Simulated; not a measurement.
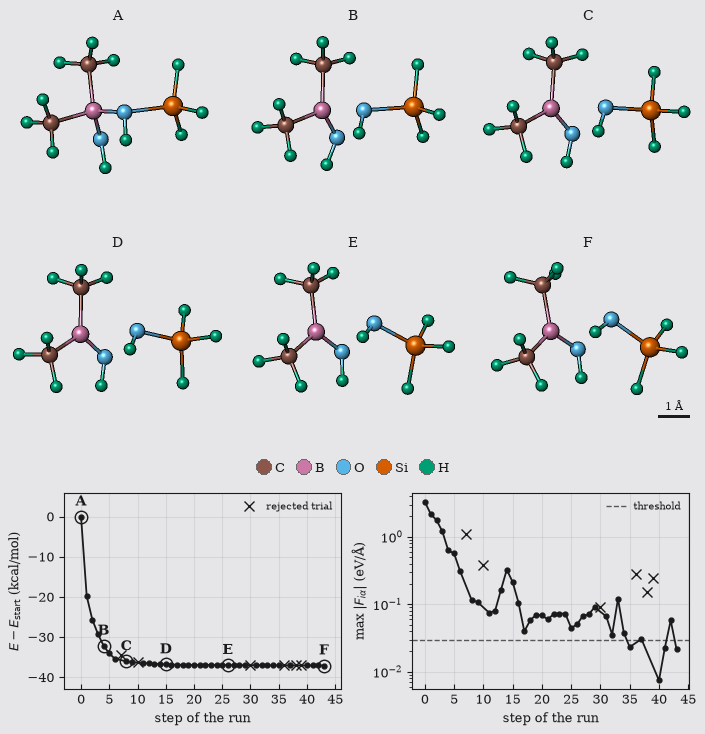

Frames of a relaxation of C2H11BO2Si (coarse preliminary run), marked on the history of the run. A ball-and-stick model, seen at a tilt.

The start comes from a force field.

Theory: RKS PBE-D4/def2-SVP. Set-up: force threshold 0.03 eV/Å; at most 200 steps.

Question: Describe the path.

Answer: An H atom moves most after the best rigid fit: 1.44 Å. By element the largest moves are H 1.44 Å, O 0.92 Å, B 0.75 Å, Si 0.63 Å, C 0.60 Å. Near-neighbour distances that change, for instance: B–O 1.486 → 2.847 Å, B–Si 2.691 → 3.626 Å, B–C 1.669 → 1.578 Å, H–Si 1.451 → 1.508 Å. Bonds break, among them: B–O (1.49 → 2.85 Å). Among the angles between lasting bonds that change: C–B–C 106.9° → 122.3°, C–B–O 105.6° → 120.7°, Si–O–H 101.3° → 115.5°. Over 37 accepted moves (43 points after the start) the energy falls by 37.1 kcal/mol. Largest force component: 3.3 eV/Å at the start, 0.022 eV/Å at the end. The line search rejected the trial steps at points 7, 10, 30, 36, 38, 39 of the run, counted from 0. The forces were under the threshold at step 35 (counted from 0), but the run went on from there. From step 0 to 4: an H atom moves most (0.56 Å), energy −32.1 kcal/mol. From step 4 to 8: an H atom moves most (0.44 Å), energy −3.88 kcal/mol. From step 8 to 15: an H atom moves most (0.49 Å), energy −0.77 kcal/mol. From step 15 to 26: H atoms move most (0.44 Å), energy −0.16 kcal/mol. From step 26 to 43: an H atom moves most (0.51 Å), energy −0.11 kcal/mol.

Timing: the run behind this (17 atoms in its input) needed 69 s on 4 threads of Arm Neoverse V2. The command was `dft run in.yaml --threads 4 --pin off --events-out ev --progress --plain --max-ram 11315MiB`. The host was shared, so the time is rough. The program was a development build.
